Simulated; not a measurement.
# Sc2Nb: one candidate structure, part 2 of 3

Aim: relax Sc2Nb from this start, MoSi2 (C11b) type (I4/mmm, No. 139), and see where it ends.

DFT PBE, scalar-relativistic, plane waves, PAW. The steps go on from the part before.

## 3. A loose first relaxation

Edit input.yaml of step 2 so:

```diff
@@ -22 +22,6 @@
   eigenvalues: true
+relax:
+  adjacent_minimum: "off"
+  f_tol: 0.04
+  max_steps: 70
+  cell: { stress_tol: 0.4 }
```

Started as:

```
$ dft run input.yaml --threads 1 --pin off --max-ram 2560MiB --backend cpu --events-out ev --progress --plain --runs-dir out
```

Standard output:

```text
Warning: RAYON_NUM_THREADS=1 ignored (pool sized by the plan → 1); use --threads N
basis.fft_grid_basis auto: the FFT boxes are laid along the combinations [[1, 0, 1], [0, 1, 1], [0, 0, 1]] of the cell's own vectors, 3.499, 3.499 and 4.954 Å long. The dense box has 24×24×36 points. Along the cell's own vectors, as sized, it would have 36×36×36, 2.25 times as many. Of the 16 symmetry operations that the crystal satisfies within crystal.symmetry.tolerance (time reversal apart; of a slab, those that keep its plane) the dense box along the cell's own vectors carries 16, and the one as laid loses 12 of those. basis.fft_grid_basis: typed keeps the cell's own vectors: state it where this run's energies or levels are differenced outside the engine with another run's, or held beside a run that keeps those vectors.
Engine: dft, aarch64-unknown-linux-gnu
Pseudopotentials: kind: paw
Pseudopotential: Sc, paw, valence charge 11, recommended cutoff 420 eV (normal), Sc.paw
Pseudopotential: Nb, paw, valence charge 13, recommended cutoff 420 eV (normal), Nb.paw
Functional definition: PBE
  parameter kappa = 0.804
  parameter beta = 0.06672455060314922
  exchange = pbe_x(kappa = kappa, mu = beta*pi^2/3)
  correlation = pbe_c(beta = beta)
Crystal: 3 atoms, lattice volume = 52.545 Å³
Basis set: ecut = 420 eV, 1039 PW (Γ), FFT grids on a1+a3, a2+a3, a3, exchange–correlation on 48×48×72 points (8 copies of the dense FFT grid, shifted against one another)
Bands: 22, of which v1, the nominal top of the filled ones, is band 18 counted from 1 (17 counted from 0)
Symmetry: 16 space group operations
Space group: I4/mmm (ITA 139), of the structure as read, at distance tolerance 3.7e-5 Å
k-points: 59 of 512
Non-local potential: Sc, projectors of the file, l = 0: 3, l = 1: 2, l = 2: 3, l = 3: 1
Non-local potential: Nb, projectors of the file, l = 0: 3, l = 1: 2, l = 2: 2, l = 3: 1
PAW form: soft (Blöchl's): semilocal exchange-correlation on the pseudo side does not see the compensation charge
PAW one-centre angular grid: Sc, 590 points (default); XC on 64 Gauss nodes
PAW one-centre angular grid: Nb, 590 points (default); XC on 64 Gauss nodes
Initial density: superposition of atomic densities (neutral atoms: chi_scale 0, normalization atom), corrected by the library's trained network
Initial wavefunctions: pseudopotential atomic-orbital guess
Functional: x = pbe(κ = 0.804, μ = 0.2195149727645171), c = pbe(β = 0.06672455060314922)
SCF iter   1: F=—  HF=-8822.552870 eV  |F-HF|=—  |Δ(HF+E_count)|=         —  Δρ=5.53e-3  dr2=2.83e-2  ethr=1.77e-3  ⟨swp⟩=4.0  Hψ=4682  notcnv=0
preconditioner: auto → Kerker (q_TF=auto, 2.550 Å⁻¹)  [metal: Δε(μ)=0.018 eV  Ē_g=3.027 eV  σ=0.100 eV  W_gap=0.10  n_scr=14 (ndim 8)  ℏωp=17.0 eV  f_vac=0.000  D(μ)=2.72/eV (n_scr^D=32)]
SCF iter   2: F=—  HF=-8822.551671 eV  |F-HF|=—  |Δ(HF+E_count)|=   1.20e-3  Δρ=2.93e-3  dr2=6.74e-3  ethr=8.09e-5  ⟨swp⟩=1.0  Hψ=1770  notcnv=0
SCF iter   3: F=—  HF=-8822.551342 eV  |F-HF|=—  |Δ(HF+E_count)|=   3.29e-4  Δρ=5.43e-4  dr2=1.49e-4  ethr=1.93e-5  ⟨swp⟩=2.0  Hψ=1502  notcnv=0
SCF iter   4: F=—  HF=-8822.551336 eV  |F-HF|=—  |Δ(HF+E_count)|=   5.26e-6  Δρ=7.58e-5  dr2=3.17e-6  ethr=4.25e-7  ⟨swp⟩=2.3  Hψ=1790  notcnv=0
SCF iter   5: F=—  HF=-8822.551334 eV  |F-HF|=—  |Δ(HF+E_count)|=   2.54e-6  Δρ=1.85e-5  dr2=1.30e-7  ethr=9.07e-9  ⟨swp⟩=2.7  Hψ=1927  notcnv=0
SCF iter   6: F=-8822.551334 eV  HF=-8822.551334 eV  |F-HF|=3.72e-9  |Δ(HF+E_count)|=   1.45e-9  Δρ=4.54e-6  dr2=9.68e-9  ethr=2.86e-10  ⟨swp⟩=3.5  Hψ=3777  notcnv=0
SCF 1 converged in 6 iterations: F = -8822.551334 eV  dr2 = 9.68e-9
relax step   1: F+E_penalty+E_count = -8822.55133385 eV  Δ(F+E_penalty+E_count) = +0.000e0 eV  max|allowed force component| = 1.240e-1 eV/Å  Δτ_max = 0.0000 Å  P = +21.296 GPa  Ω = 52.545 Å³  (6 SCF iters, dr2 threshold 1.00e-7 eV, accepted)
Crystal: 3 atoms, lattice volume = 59.674 Å³
Basis set: ecut = 420 eV, 1187 PW (Γ), FFT grids on a1+a3, a2+a3, a3, exchange–correlation on 48×48×72 points (8 copies of the dense FFT grid, shifted against one another)
Initial density: handed on by an earlier stage of this run
Initial wavefunctions: those handed on with the density
iter 1 solved again at ethr=9.51e-4 eV; its pass at ethr=3.10e-3 eV (dr2=3.33e-1 eV) is discarded
SCF iter   1: F=—  HF=-8823.175442 eV  |F-HF|=—  |Δ(HF+E_count)|=         —  Δρ=1.36e-2  dr2=3.34e-1  ethr=9.51e-4  ⟨swp⟩=1.0  Hψ=7555  notcnv=0
preconditioner: auto → Kerker (q_TF=auto, 2.496 Å⁻¹)  [metal: Δε(μ)=0.009 eV  Ē_g=2.779 eV  σ=0.100 eV  W_gap=0.05  n_scr=14 (ndim 8)  ℏωp=15.9 eV  f_vac=0.000  D(μ)=3.40/eV (n_scr^D=32)]
SCF iter   2: F=—  HF=-8823.146487 eV  |F-HF|=—  |Δ(HF+E_count)|=   2.90e-2  Δρ=5.37e-3  dr2=5.20e-2  ethr=9.51e-4  ⟨swp⟩=2.1  Hψ=1580  notcnv=0
SCF iter   3: F=—  HF=-8823.141693 eV  |F-HF|=—  |Δ(HF+E_count)|=   4.79e-3  Δρ=9.75e-4  dr2=3.36e-4  ethr=1.49e-4  ⟨swp⟩=2.0  Hψ=1521  notcnv=0
SCF iter   4: F=—  HF=-8823.141756 eV  |F-HF|=—  |Δ(HF+E_count)|=   6.31e-5  Δρ=1.79e-4  dr2=2.76e-5  ethr=9.60e-7  ⟨swp⟩=2.0  Hψ=2143  notcnv=0
SCF iter   5: F=—  HF=-8823.141683 eV  |F-HF|=—  |Δ(HF+E_count)|=   7.27e-5  Δρ=4.03e-5  dr2=2.48e-6  ethr=7.90e-8  ⟨swp⟩=2.0  Hψ=1561  notcnv=0
SCF iter   6: F=-8823.141683 eV  HF=-8823.141683 eV  |F-HF|=7.79e-8  |Δ(HF+E_count)|=   2.35e-7  Δρ=9.21e-6  dr2=1.12e-7  ethr=8.57e-10  ⟨swp⟩=5.4  Hψ=5212  notcnv=0
SCF 2 converged in 6 iterations: F = -8823.141683 eV  dr2 = 1.12e-7
relax step   2: F+E_penalty+E_count = -8823.14168294 eV  Δ(F+E_penalty+E_count) = -5.903e-1 eV  max|allowed force component| = 1.532e-1 eV/Å  Δτ_max = 0.0122 Å  P = +6.134 GPa  Ω = 59.674 Å³  energy of the carried Pulay correction = -1.497e-3 eV  (6 SCF iters, dr2 threshold 3.00e-7 eV, accepted)
Crystal: 3 atoms, lattice volume = 63.185 Å³
Basis set: ecut = 420 eV, 1243 PW (Γ), FFT grids on a1+a3, a2+a3, a3, exchange–correlation on 48×48×72 points (8 copies of the dense FFT grid, shifted against one another)
iter 1 solved again at ethr=3.51e-4 eV; its pass at ethr=3.10e-3 eV (dr2=1.23e-1 eV) is discarded
SCF iter   1: F=—  HF=-8823.248275 eV  |F-HF|=—  |Δ(HF+E_count)|=         —  Δρ=7.55e-3  dr2=1.23e-1  ethr=3.51e-4  ⟨swp⟩=1.0  Hψ=8230  notcnv=0
preconditioner: auto → Kerker (q_TF=auto, 2.472 Å⁻¹)  [metal: Δε(μ)=0.004 eV  Ē_g=2.637 eV  σ=0.100 eV  W_gap=0.02  n_scr=14 (ndim 8)  ℏωp=15.5 eV  f_vac=0.000  D(μ)=4.16/eV (n_scr^D=36)]
SCF iter   2: F=—  HF=-8823.237539 eV  |F-HF|=—  |Δ(HF+E_count)|=   1.07e-2  Δρ=2.79e-3  dr2=1.78e-2  ethr=3.51e-4  ⟨swp⟩=1.3  Hψ=1318  notcnv=0
SCF iter   3: F=—  HF=-8823.235601 eV  |F-HF|=—  |Δ(HF+E_count)|=   1.94e-3  Δρ=5.53e-4  dr2=2.29e-4  ethr=5.09e-5  ⟨swp⟩=1.9  Hψ=1441  notcnv=0
SCF iter   4: F=—  HF=-8823.235508 eV  |F-HF|=—  |Δ(HF+E_count)|=   9.33e-5  Δρ=8.19e-5  dr2=3.22e-6  ethr=6.53e-7  ⟨swp⟩=2.1  Hψ=1637  notcnv=0
iter 5 did not close the SCF: its close was put off for the readings that it lacked (scf_convergence_deferred on its scf_iter line)
SCF iter   5: F=-8823.235509 eV  HF=-8823.235509 eV  |F-HF|=3.15e-8  |Δ(HF+E_count)|=   8.01e-7  Δρ=1.82e-5  dr2=1.92e-7  ethr=9.20e-9  ⟨swp⟩=2.5  Hψ=2137  notcnv=0
SCF iter   6: F=-8823.235509 eV  HF=-8823.235509 eV  |F-HF|=9.39e-9  |Δ(HF+E_count)|=   5.62e-9  Δρ=4.55e-6  dr2=2.18e-8  ethr=5.49e-10  ⟨swp⟩=2.5  Hψ=4702  notcnv=0
the search or the solves at the SCF's close seem to have found levels that the self-consistency loop had missed (the run counts 1). By its estimate they hold under 1e-12 electrons; where the run keeps them, the occupations were computed again with them
SCF 3 converged in 6 iterations: F = -8823.235509 eV  dr2 = 2.18e-8
relax step   3: F+E_penalty+E_count = -8823.23550893 eV  Δ(F+E_penalty+E_count) = -9.383e-2 eV  max|allowed force component| = 1.426e-1 eV/Å  Δτ_max = 0.0172 Å  P = +1.111 GPa  Ω = 63.185 Å³  energy of the carried Pulay correction = -2.130e-3 eV  (6 SCF iters, dr2 threshold 3.00e-7 eV, accepted)
Crystal: 3 atoms, lattice volume = 64.253 Å³
Basis set: ecut = 420 eV, 1259 PW (Γ), FFT grids on a1+a3, a2+a3, a3, exchange–correlation on 48×48×72 points (8 copies of the dense FFT grid, shifted against one another)
iter 1 solved again at ethr=1.24e-4 eV; its pass at ethr=3.10e-3 eV (dr2=4.35e-2 eV) is discarded
SCF iter   1: F=—  HF=-8823.253957 eV  |F-HF|=—  |Δ(HF+E_count)|=         —  Δρ=4.18e-3  dr2=4.36e-2  ethr=1.24e-4  ⟨swp⟩=1.0  Hψ=7397  notcnv=0
preconditioner: auto → Kerker (q_TF=auto, 2.466 Å⁻¹)  [metal: Δε(μ)=0.023 eV  Ē_g=2.590 eV  σ=0.100 eV  W_gap=0.13  n_scr=14 (ndim 8)  ℏωp=15.4 eV  f_vac=0.000  D(μ)=4.41/eV (n_scr^D=36)]
SCF iter   2: F=—  HF=-8823.249885 eV  |F-HF|=—  |Δ(HF+E_count)|=   4.07e-3  Δρ=1.55e-3  dr2=6.74e-3  ethr=1.24e-4  ⟨swp⟩=1.2  Hψ=1307  notcnv=0
SCF iter   3: F=—  HF=-8823.248928 eV  |F-HF|=—  |Δ(HF+E_count)|=   9.57e-4  Δρ=3.46e-4  dr2=1.74e-4  ethr=1.93e-5  ⟨swp⟩=1.7  Hψ=1358  notcnv=0
SCF iter   4: F=—  HF=-8823.248837 eV  |F-HF|=—  |Δ(HF+E_count)|=   9.13e-5  Δρ=5.20e-5  dr2=1.93e-6  ethr=4.96e-7  ⟨swp⟩=2.0  Hψ=1571  notcnv=0
iter 5 did not close the SCF: its close was put off for the readings that it lacked (scf_convergence_deferred on its scf_iter line)
SCF iter   5: F=-8823.248837 eV  HF=-8823.248837 eV  |F-HF|=8.41e-9  |Δ(HF+E_count)|=   1.58e-7  Δρ=1.09e-5  dr2=5.68e-8  ethr=5.53e-9  ⟨swp⟩=2.0  Hψ=1578  notcnv=0
SCF iter   6: F=-8823.248837 eV  HF=-8823.248837 eV  |F-HF|=2.71e-10  |Δ(HF+E_count)|=   6.64e-9  Δρ=2.43e-6  dr2=3.08e-9  ethr=1.62e-10  ⟨swp⟩=1.8  Hψ=4209  notcnv=0
SCF 4 converged in 6 iterations: F = -8823.248837 eV  dr2 = 3.08e-9
relax step   4: F+E_penalty+E_count = -8823.24883686 eV  Δ(F+E_penalty+E_count) = -1.333e-2 eV  max|allowed force component| = 7.971e-2 eV/Å  Δτ_max = 0.0174 Å  P = -0.063 GPa  Ω = 64.253 Å³  energy of the carried Pulay correction = -2.311e-3 eV  (6 SCF iters, dr2 threshold 3.00e-7 eV, accepted)
Crystal: 3 atoms, lattice volume = 64.244 Å³
iter 1 solved again at ethr=9.16e-5 eV; its pass at ethr=3.10e-3 eV (dr2=3.21e-2 eV) is discarded
SCF iter   1: F=—  HF=-8823.258911 eV  |F-HF|=—  |Δ(HF+E_count)|=         —  Δρ=3.45e-3  dr2=3.27e-2  ethr=9.16e-5  ⟨swp⟩=1.0  Hψ=7446  notcnv=0
preconditioner: auto → Kerker (q_TF=auto, 2.466 Å⁻¹)  [metal: Δε(μ)=0.024 eV  Ē_g=2.588 eV  σ=0.100 eV  W_gap=0.13  n_scr=14 (ndim 8)  ℏωp=15.4 eV  f_vac=0.000  D(μ)=4.60/eV (n_scr^D=44)]
SCF iter   2: F=—  HF=-8823.255650 eV  |F-HF|=—  |Δ(HF+E_count)|=   3.26e-3  Δρ=1.40e-3  dr2=5.74e-3  ethr=9.16e-5  ⟨swp⟩=1.1  Hψ=1301  notcnv=0
SCF iter   3: F=—  HF=-8823.254682 eV  |F-HF|=—  |Δ(HF+E_count)|=   9.68e-4  Δρ=3.34e-4  dr2=1.93e-4  ethr=1.64e-5  ⟨swp⟩=1.3  Hψ=1314  notcnv=0
SCF iter   4: F=—  HF=-8823.254610 eV  |F-HF|=—  |Δ(HF+E_count)|=   7.22e-5  Δρ=5.66e-5  dr2=2.76e-6  ethr=5.52e-7  ⟨swp⟩=2.0  Hψ=1569  notcnv=0
iter 5 did not close the SCF: its close was put off for the readings that it lacked (scf_convergence_deferred on its scf_iter line)
SCF iter   5: F=-8823.254609 eV  HF=-8823.254609 eV  |F-HF|=1.26e-9  |Δ(HF+E_count)|=   4.29e-7  Δρ=1.23e-5  dr2=7.39e-8  ethr=7.89e-9  ⟨swp⟩=2.0  Hψ=1569  notcnv=0
SCF iter   6: F=-8823.254609 eV  HF=-8823.254609 eV  |F-HF|=2.47e-10  |Δ(HF+E_count)|=   7.45e-9  Δρ=2.69e-6  dr2=4.08e-9  ethr=2.11e-10  ⟨swp⟩=2.5  Hψ=4296  notcnv=0
SCF 5 converged in 6 iterations: F = -8823.254609 eV  dr2 = 4.08e-9
relax step   5: F+E_penalty+E_count = -8823.25460948 eV  Δ(F+E_penalty+E_count) = -5.773e-3 eV  max|allowed force component| = 7.110e-3 eV/Å  Δτ_max = 0.0191 Å  P = +0.199 GPa  Ω = 64.244 Å³  energy of the carried Pulay correction = -2.309e-3 eV  (6 SCF iters, dr2 threshold 3.00e-7 eV, accepted)
Crystal: 3 atoms, lattice volume = 64.529 Å³
Basis set: ecut = 420 eV, 1293 PW (Γ), FFT grids on a1+a3, a2+a3, a3, exchange–correlation on 48×48×72 points (8 copies of the dense FFT grid, shifted against one another)
iter 1 solved again at ethr=5.84e-6 eV; its pass at ethr=3.10e-3 eV (dr2=2.04e-3 eV) is discarded
SCF iter   1: F=—  HF=-8823.255580 eV  |F-HF|=—  |Δ(HF+E_count)|=         —  Δρ=9.74e-4  dr2=2.25e-3  ethr=5.84e-6  ⟨swp⟩=1.8  Hψ=7513  notcnv=0
preconditioner: auto → Kerker (q_TF=auto, 2.464 Å⁻¹)  [metal: Δε(μ)=0.016 eV  Ē_g=2.570 eV  σ=0.100 eV  W_gap=0.09  n_scr=14 (ndim 8)  ℏωp=15.3 eV  f_vac=0.000  D(μ)=4.93/eV (n_scr^D=60)]
SCF iter   2: F=—  HF=-8823.255389 eV  |F-HF|=—  |Δ(HF+E_count)|=   1.91e-4  Δρ=3.94e-4  dr2=3.34e-4  ethr=5.84e-6  ⟨swp⟩=1.2  Hψ=1307  notcnv=0
SCF iter   3: F=—  HF=-8823.255347 eV  |F-HF|=—  |Δ(HF+E_count)|=   4.19e-5  Δρ=1.04e-4  dr2=1.11e-5  ethr=9.54e-7  ⟨swp⟩=1.4  Hψ=1323  notcnv=0
SCF iter   4: F=—  HF=-8823.255329 eV  |F-HF|=—  |Δ(HF+E_count)|=   1.85e-5  Δρ=1.52e-5  dr2=1.48e-7  ethr=3.18e-8  ⟨swp⟩=2.0  Hψ=1594  notcnv=0
iter 5 did not close the SCF: its close was put off for the readings that it lacked (scf_convergence_deferred on its scf_iter line)
SCF iter   5: F=-8823.255329 eV  HF=-8823.255329 eV  |F-HF|=7.64e-10  |Δ(HF+E_count)|=   2.94e-9  Δρ=3.34e-6  dr2=6.15e-9  ethr=4.22e-10  ⟨swp⟩=2.4  Hψ=1751  notcnv=0
SCF iter   6: F=-8823.255329 eV  HF=-8823.255329 eV  |F-HF|=1.64e-11  |Δ(HF+E_count)|=  5.02e-10  Δρ=7.81e-7  dr2=3.36e-10  ethr=1.76e-11  ⟨swp⟩=1.1  Hψ=3830  notcnv=0
the search or the solves at the SCF's close seem to have found levels that the self-consistency loop had missed (the run counts 1). By its estimate they hold under 1e-12 electrons; where the run keeps them, the occupations were computed again with them
SCF 6 converged in 6 iterations: F = -8823.255329 eV  dr2 = 3.36e-10
relax step   6: F+E_penalty+E_count = -8823.25532875 eV  Δ(F+E_penalty+E_count) = -7.193e-4 eV  max|allowed force component| = 2.336e-2 eV/Å  Δτ_max = 0.0036 Å  P = -0.076 GPa  Ω = 64.529 Å³  energy of the carried Pulay correction = -2.357e-3 eV  (6 SCF iters, dr2 threshold 3.00e-7 eV, accepted)
Basis set: ecut = 420 eV, 1293 PW (Γ), FFT grids on a1+a3, a2+a3, a3, exchange–correlation on 50×50×80 points (8 copies of the dense FFT grid, shifted against one another)
Initial wavefunctions: pseudopotential atomic-orbital guess (no wavefunctions were taken with the density)
iter 1 solved again at ethr=2.41e-8 eV; its pass at ethr=3.10e-3 eV (dr2=8.43e-6 eV) is discarded
SCF iter   1: F=—  HF=-8823.258061 eV  |F-HF|=—  |Δ(HF+E_count)|=         —  Δρ=2.51e-4  dr2=4.83e-6  ethr=2.41e-8  ⟨swp⟩=3.0  Hψ=8157  notcnv=0
preconditioner: auto → Kerker (q_TF=auto, 2.464 Å⁻¹)  [metal: Δε(μ)=0.009 eV  Ē_g=2.566 eV  σ=0.100 eV  W_gap=0.05  n_scr=14 (ndim 8)  ℏωp=15.3 eV  f_vac=0.000  D(μ)=4.98/eV (n_scr^D=60)]
SCF iter   2: F=—  HF=-8823.258087 eV  |F-HF|=—  |Δ(HF+E_count)|=   2.58e-5  Δρ=1.34e-4  dr2=1.36e-6  ethr=1.38e-8  ⟨swp⟩=1.5  Hψ=1734  notcnv=0
SCF iter   3: F=—  HF=-8823.258091 eV  |F-HF|=—  |Δ(HF+E_count)|=   3.31e-6  Δρ=5.56e-6  dr2=1.60e-8  ethr=3.89e-9  ⟨swp⟩=2.0  Hψ=2110  notcnv=0
iter 4 did not close the SCF: its close was put off for the readings that it lacked (scf_convergence_deferred on its scf_iter line)
SCF iter   4: F=-8823.258091 eV  HF=-8823.258091 eV  |F-HF|=4.15e-10  |Δ(HF+E_count)|=   4.59e-9  Δρ=1.47e-6  dr2=1.59e-9  ethr=4.57e-11  ⟨swp⟩=1.8  Hψ=1700  notcnv=0
iter 5 did not close the SCF: its close was put off for the readings that it lacked (scf_convergence_deferred on its scf_iter line)
SCF iter   5: F=-8823.258091 eV  HF=-8823.258091 eV  |F-HF|=3.27e-11  |Δ(HF+E_count)|=  1.64e-10  Δρ=2.56e-7  dr2=7.13e-11  ethr=4.54e-12  ⟨swp⟩=2.5  Hψ=1952  notcnv=0
SCF iter   6: F=-8823.258091 eV  HF=-8823.258091 eV  |F-HF|=3.64e-12  |Δ(HF+E_count)|=    0.00e0  Δρ=5.52e-8  dr2=2.17e-12  ethr=1.00e-12  ⟨swp⟩=2.0  Hψ=3657  notcnv=0
SCF 7 converged in 6 iterations: F = -8823.258091 eV  dr2 = 2.17e-12
relax step   7: F+E_penalty+E_count = -8823.25809058 eV  Δ(F+E_penalty+E_count) = -2.762e-3 eV  max|allowed force component| = 2.358e-2 eV/Å  Δτ_max = 0.0000 Å  P = -0.032 GPa  Ω = 64.529 Å³  stress off target by 4.24e-2 GPa  SCF on the basis re-selected at this cell (its energy is not comparable with the rows above)  (6 SCF iters)
basis re-selected at this cell: Δ(F+E_penalty+E_count) = -2.762e-3 eV, ΔP = +0.044 GPa vs the last step (what re-selecting the basis moved, of the pressure what is left beyond the Pulay correction that the steps carried, after the strain that the cell walked since its last selection, with what the two solves' SCF thresholds leave and, on support functions, any second-order correction that the steps lacked; it is no measure of the basis error at this ecutwfc). The dense FFT grid was sized anew with the basis: this SCF ran on 25×25×40 points, the steps before it on 24×24×36, so part of this shift can come from that change (see relax.cell in the input reference). This SCF's stress stands 4.24e-2 GPa from its target on what of the cell is left free (relax.cell.stress_tol is 4.00e-1 GPa) and its largest allowed force component is 2.36e-2 eV/Å (relax.f_tol is 4.00e-2 eV/Å): within both
SCF converged after 6 iterations
Free energy (F): -8823.258091 eV
Harris-Foulkes:  -8823.258091 eV  (|F-HF|=3.64e-12)
Internal energy: -8823.233199 eV  (E = F + TS)
E sigma→0 (E₀):  -8823.245645 eV
Entropy (-TS):   -0.024892 eV (-8.297 meV/atom)
Fermi energy:    12.058286 eV
--- Per-component energies (eV) ---
  E_band       = -411.569336
  E_kinetic    = 916.301234
  E_local      = -2407.808276  (includes V_loc(G=0)·N_el)
  E_nonlocal   = 288.079171
  E_hartree    = 801.340106
  E_xc         = -383.526646
  E_vxc        = -470.379235  (∫ρ·V_xc dr)
  E_paw        = -4984.944591  (= ΣΔE_a)
  E_vpaw       = -340.442466  (= ΣTr[D̂ρ^β])
  E_aug_tail   = 0.000027  (compensation charges beyond the density's cutoff)
  E_ewald      = -3052.674225
  E_smearing   = -0.024892  (= −TS)
  E_closure    = -0.000000  (closes the sum)
  Σ components = -8823.258091   (vs F -8823.258091, Δ=0.00e0)
--- Forces (eV/Å), atoms counted from 1 ---
  atom   1  Sc     0.00000000     0.00000000    -0.02357618
  atom   2  Sc    -0.00000000    -0.00000000     0.02357618
  atom   3  Nb     0.00000000     0.00000000     0.00000000
  max |Σ_I F_I| component: 6.94e-18 eV/Å
--- Stress (GPa, compression-positive) ---
       -0.042404       0.000000      -0.000000
        0.000000      -0.042404       0.000000
       -0.000000       0.000000      -0.012474
  P = ⅓ Tr σ = -0.0324 GPa (-0.324 kbar)
--- Band table (eV; the first three rows and the last of 59) ---
  k-point 0: bands = ["-42.2239", "-36.9599", "-36.8750", "-18.3428", "-18.2779", "-18.2779", "-15.7773", "-15.6069", "-15.6069", "-15.4531", "-15.4531", "-15.3992", "6.6818", "10.5299", "10.6490", "11.4344", "11.9351", "12.5769", "13.1573", "13.1573", "14.2358", "14.2358"]
  k-point 1: bands = ["-42.2222", "-36.9544", "-36.8781", "-18.3439", "-18.2913", "-18.2867", "-15.7651", "-15.6216", "-15.5924", "-15.4949", "-15.4560", "-15.3999", "7.1227", "10.7020", "10.8140", "11.4027", "11.6326", "12.3712", "12.8228", "13.4665", "13.4966", "14.3723"]
  k-point 2: bands = ["-42.2183", "-36.9408", "-36.8856", "-18.3396", "-18.3241", "-18.3148", "-15.7603", "-15.6570", "-15.5659", "-15.5605", "-15.4625", "-15.4029", "8.2571", "11.1703", "11.1870", "11.2088", "11.3218", "11.7915", "12.5011", "12.7440", "13.3524", "14.2901"]
  k-point 58: bands = ["-42.2236", "-36.9379", "-36.8979", "-18.3312", "-18.2804", "-18.2804", "-15.6302", "-15.6064", "-15.6064", "-15.5647", "-15.4492", "-15.4492", "8.4058", "8.6762", "9.8960", "10.3239", "12.8511", "12.8511", "12.9721", "13.4882", "13.4882", "14.1848"]
--- Relaxed structure (6 steps of the walk, 6 accepted, 1 SCFs on fresh bases) ---
  F+E_penalty+E_count = -8823.25809058 eV   max|allowed force component| = 2.358e-2 eV/Å   (the final SCF, on the basis selected at the relaxed cell)
  cell:  # Å, volume = 64.5285 Å³
    - [-1.8272881708476794, 1.8272881708476794, 4.831452219624928]
    - [1.8272881708476794, -1.8272881708476794, 4.831452219624928]
    - [1.8272881708476794, 1.8272881708476794, -4.831452219624928]
  atoms:
    - { symbol: Sc, position: [0.6569024232575892, 0.6569024232575892, -6.05882200858732e-35] }
    - { symbol: Sc, position: [0.34309757674241076, 0.34309757674241076, -9.312051770494015e-35] }
    - { symbol: Nb, position: [-4.0419600682299337e-19, -4.0419600682299333e-19, 3.812785237641835e-35] }
```

Wall time 26 s (1 thread of Arm Neoverse V2, shared host); peak memory 0.38 GiB.

The steps of the relaxation:

| step | energy from step 1 (eV/cell) | largest force component (eV/Å) | pressure (GPa) | volume (Å³) |
| --- | --- | --- | --- | --- |
| 1 | 0.0000 | 0.1240 | 21.30 | 52.55 |
| 2 | -0.5903 | 0.1532 | 6.13 | 59.67 |
| 3 | -0.6842 | 0.1426 | 1.11 | 63.18 |
| 4 | -0.6975 | 0.0797 | -0.06 | 64.25 |
| 5 | -0.7033 | 0.0071 | 0.20 | 64.24 |
| 6 | -0.7040 | 0.0234 | -0.08 | 64.53 |
| 7 | -0.7068 | 0.0236 | -0.03 | 64.53 |

Step 1 is the start. Step 7 repeats the geometry before it on a plane-wave basis chosen anew for that cell, so its energy need not be comparable with the rows above.

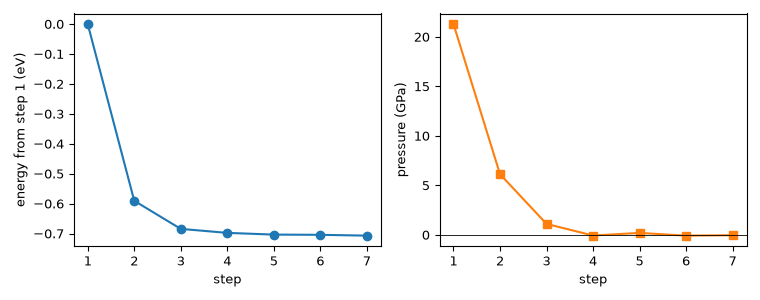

Energy and pressure along the relaxation.

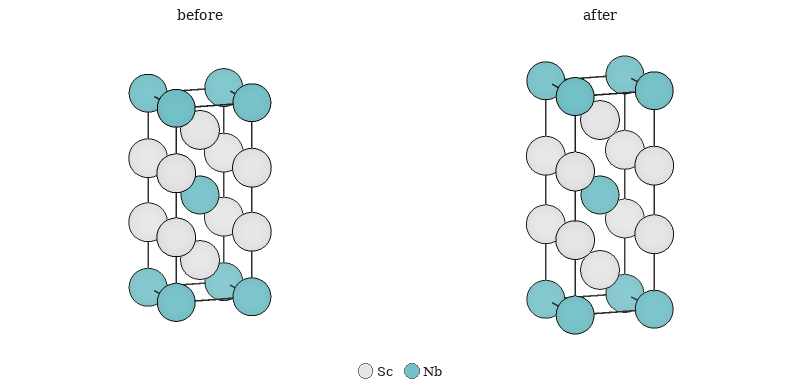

Before and after, at one scale.

Lengths and angles in the start's conventional setting:

|  | before | after | change |
| --- | --- | --- | --- |
| a (Å) | 3.499 | 3.655 | +4.4 % |
| b (Å) | 3.499 | 3.655 | +4.4 % |
| c (Å) | 8.584 | 9.663 | +12.6 % |
| volume (Å³/atom) | 17.52 | 21.51 | +22.8 % |
| shortest distance (Å) | 2.833 | 2.996 | +5.8 % |
| space group (0.01 Å) | I4/mmm | I4/mmm | same |

Forces and stress were held to the start's 16 operations: a distortion of lower symmetry was not tested.

(Part 2 of 3 ends here.)
